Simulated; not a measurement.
# Calculations on C$_{2}$H$_{9}$ClSi

**1. Relaxation**

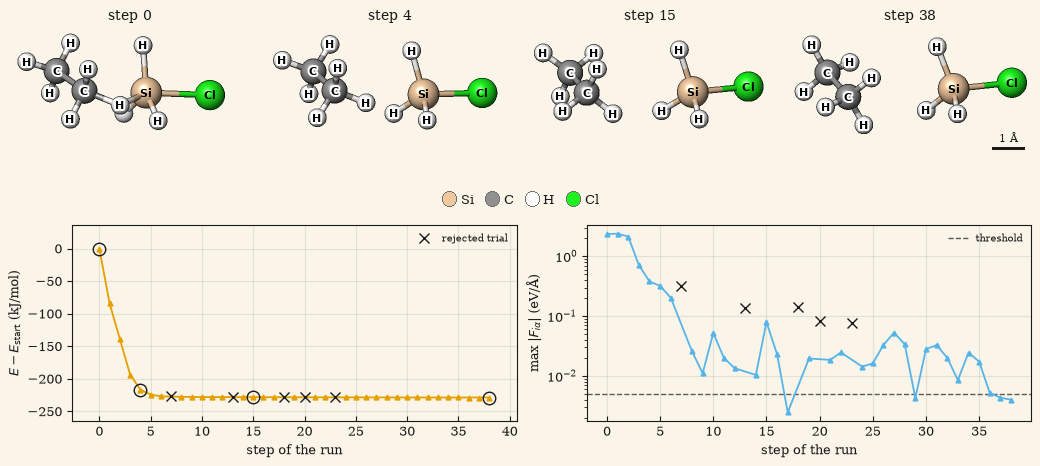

Frames of a relaxation of C2H9ClSi (started from a transition state, displaced along its imaginary mode), marked on the history of the run. Style: ball-and-stick. Shown from a free direction.

Theory: RKS PBE0-D4/def2-TZVP.

Input file:
```yaml
crystal:
  periodic: [false, false, false]
  atoms:
    - {symbol: Si, position_ang: [-0.581279, 0.987445, 0.857587]}
    - {symbol: C, position_ang: [0.594320, -0.772153, 0.012962]}
    - {symbol: C, position_ang: [0.255073, -0.626684, -1.476012]}
    - {symbol: H, position_ang: [-1.757895, 0.084539, 0.477393]}
    - {symbol: H, position_ang: [0.080639, 1.829644, -0.152834]}
    - {symbol: Cl, position_ang: [-1.637374, 2.330411, 2.094740]}
    - {symbol: H, position_ang: [0.461912, -0.193386, 1.118121]}
    - {symbol: H, position_ang: [0.257361, 0.649819, 2.102468]}
    - {symbol: H, position_ang: [0.144998, -1.674143, 0.410693]}
    - {symbol: H, position_ang: [1.665905, -0.834146, 0.149740]}
    - {symbol: H, position_ang: [-0.818785, -0.504889, -1.651197]}
    - {symbol: H, position_ang: [0.762113, 0.240643, -1.918284]}
    - {symbol: H, position_ang: [0.573211, -1.517099, -2.025378]}
basis:
  gaussian: {orbitals: def2-TZVP}
hamiltonian: {xc: pbe0, dispersion: d4}
relax: {f_tol: 0.005, max_steps: 200}
```

Run as
```bash
dft run in.yaml --threads 8 --pin off --events-out ev --progress --plain --max-ram 19148MiB
```

### What happens along the run?

The energy falls by 228.6 kJ/mol in 33 accepted moves (38 points after the start). Largest force component: 2.3 eV/Å at the start, 0.004 eV/Å at the end. The line search rejected the trial steps at points 7, 13, 18, 20, 23 of the run, counted from 0. The forces were under the threshold at step 17 (counted from 0), but the run went on from there. H7 moves most after the best rigid fit: 1.39 Å. By element the largest moves are H 1.39 Å, Cl 0.89 Å, Si 0.89 Å, C 0.57 Å. Some distances before and after: Si1–H7 1.597 → 3.240 Å, Si1–C2 2.279 → 3.636 Å, C2–H7 1.255 → 1.094 Å, Si1–H8 1.539 → 1.480 Å. Bonds break, among them: Si1–H7 (1.60 → 3.24 Å). Bond angles that change, for instance: C3–C2–H7 142.0° → 111.5°, Cl6–Si1–H8 86.4° → 108.4°, H7–C2–H9 91.0° → 107.9°. From step 0 to 4: Cl6 moves most (0.59 Å), energy −216.5 kJ/mol. From step 4 to 15: H atoms move most (0.56 Å), energy −11.5 kJ/mol. From step 15 to 38: H9 moves most (0.64 Å), energy −0.58 kJ/mol.

**2. Relaxation**

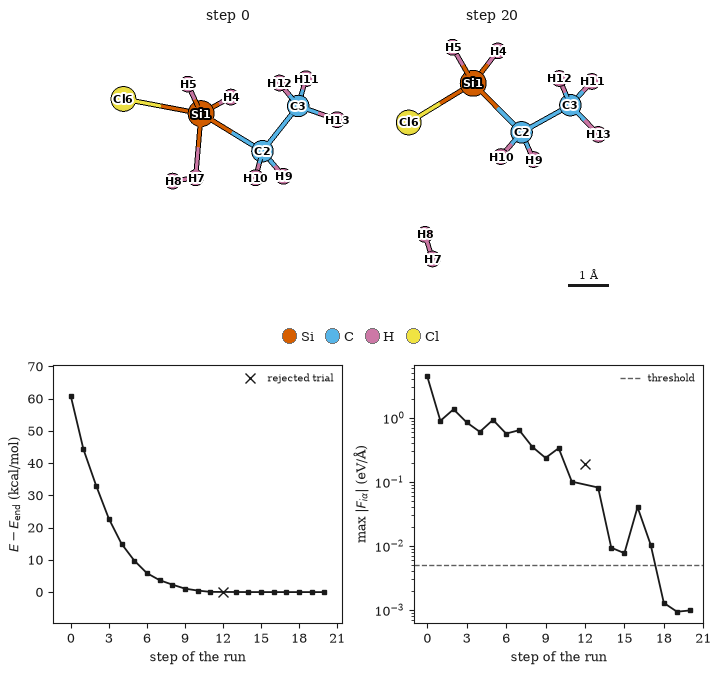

First and last geometry of a relaxation of C$_{2}$H$_{9}$ClSi (started from a transition state, displaced along its imaginary mode), with the history of the run. The picture is a ball-and-stick view, seen at a tilt.

These are results of an electronic-structure code, RKS PBE0-D4/def2-TZVP, not measurements. Settings: force threshold 0.005 eV/Å; at most 200 steps.

**What do the curves and the structures tell?**

It converged. Over 19 accepted moves (20 points after the start) the energy falls by 60.8 kcal/mol. Largest force component: 4.5 eV/Å at the start, 0.00099 eV/Å at the end. The line search rejected the trial step at point 12 of the run, counted from 0. The largest move after the best rigid fit is that of H7, 2.17 Å. By element the largest moves are H 2.17 Å, Cl 0.80 Å, Si 0.79 Å, C 0.51 Å. Near-neighbour distances that change, for instance: Si1–H7 1.708 → 4.617 Å, Si1–H8 1.850 → 4.016 Å, Si1–C2 1.979 → 1.864 Å, Si1–Cl6 2.162 → 2.064 Å. Bonds break, among them: Si1–H7 (1.71 → 4.62 Å). Among the angles between lasting bonds that change: C2–Si1–Cl6 161.0° → 110.2°, H4–Si1–H5 130.4° → 109.2°, C2–Si1–H4 93.6° → 111.2°.

```
step  E − E(0), kcal/mol  largest force component, eV/Å      note
   0                0.00                         4.4508          
   1              -16.56                         0.9016          
   2              -27.80                         1.3642          
   3              -38.06                         0.8527          
   4              -45.84                         0.6065          
   5              -51.03                         0.9327          
   6              -54.94                         0.5694          
   7              -57.13                         0.6438          
   8              -58.51                         0.3528          
   9              -59.76                         0.2374          
  10              -60.36                         0.3372          
  11              -60.77                         0.1012          
  12              -60.76                         0.1886  rejected
  13              -60.81                         0.0819          
  14              -60.83                         0.0094          
  15              -60.83                         0.0077          
  16              -60.83                         0.0405          
  17              -60.84                         0.0105          
  18              -60.84                         0.0013          
  19              -60.84                         0.0009          
  20              -60.84                         0.0010
```

**3. Reaction**

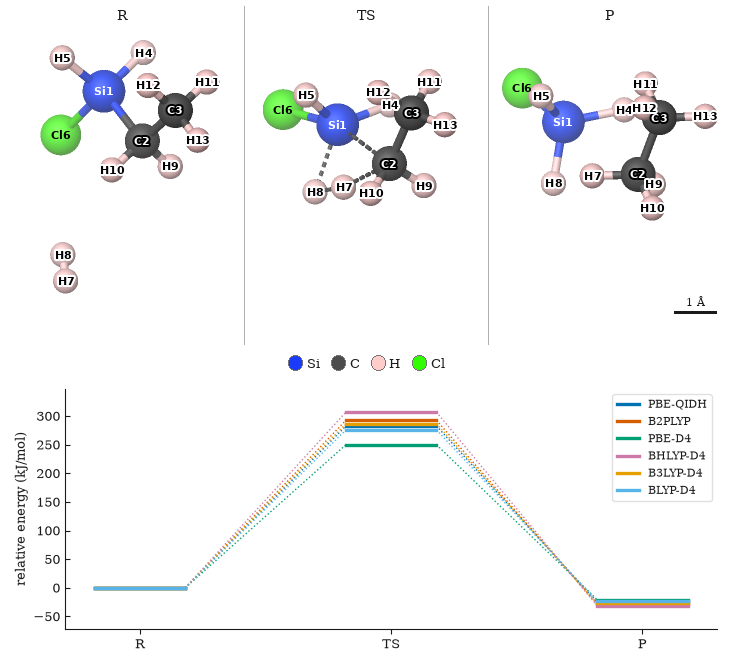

A reaction step of C2H9ClSi, with its energy diagram. A ball-and-stick model, seen from a free direction. Dashed sticks mark bonds that form or break.

Stationary points at PBE0-D4/def2-TZVP, single-point energies with PBE-QIDH, B2PLYP, PBE-D4, BHLYP-D4, B3LYP-D4, BLYP-D4 (def2-TZVPP where no basis is named). The energies are electronic, without zero-point or thermal terms, and both ends are the minima reached downhill from the saddle, with any fragments still in contact.

Describe the step and its energetics.

Counted by bonded pieces, R holds C₂H₇ClSi + H₂ and P holds C₂H₆ + SiH₃Cl. From R over the saddle to P, bonds form: Si1–H8 (4.02 → 1.69 → 1.48 Å), C2–H7 (3.89 → 1.53 → 1.09 Å). Bonds break: Si1–C2 (1.86 → 2.13 → 3.64 Å), H7–H8 (0.75 → 0.99 → 3.04 Å). The saddle has one imaginary mode, 1331i cm⁻¹. With PBE-QIDH the barrier is 282.7 kJ/mol from R and 307.4 kJ/mol from P, and P lies 24.7 kJ/mol below R.

```tsv
level	barrier from R (kJ/mol)	barrier from P (kJ/mol)	P less R (kJ/mol)
PBE-QIDH	282.7	307.4	−24.7
B2PLYP	292.8	321.6	−28.8
PBE-D4	250.0	270.6	−20.6
BHLYP-D4	307.0	338.4	−31.4
B3LYP-D4	286.8	313.4	−26.7
BLYP-D4	275.8	299.0	−23.2
```

Limits of the set-up: the start holds two separate molecules, 2.9 Å apart at their closest, whose relative position is a soft coordinate.

Time and hardware: 23 timed runs behind this (inputs of 13 atoms) took 0.85 to 71 s of wall time each (median 1.7 s), on 8 threads of Intel Xeon 6975P-C. Among them: BLYP-D4/def2-TZVPP (3 runs), 0.85 to 1 s each; PBE-D4/def2-TZVPP (3 runs), 0.9 to 1 s each; B3LYP-D4/def2-TZVPP (3 runs), 0.95 to 1.4 s each; BHLYP-D4/def2-TZVPP (3 runs), 1.1 to 1.7 s each; PBE0-D4/def2-TZVP (2 runs), 23 to 36 s each; PBE0-D4/def2-TZVP vibrational analysis (3 runs), 57 to 71 s each. This isn't a like-for-like benchmark. The hosts were shared, so the times are rough. The program was a development build.
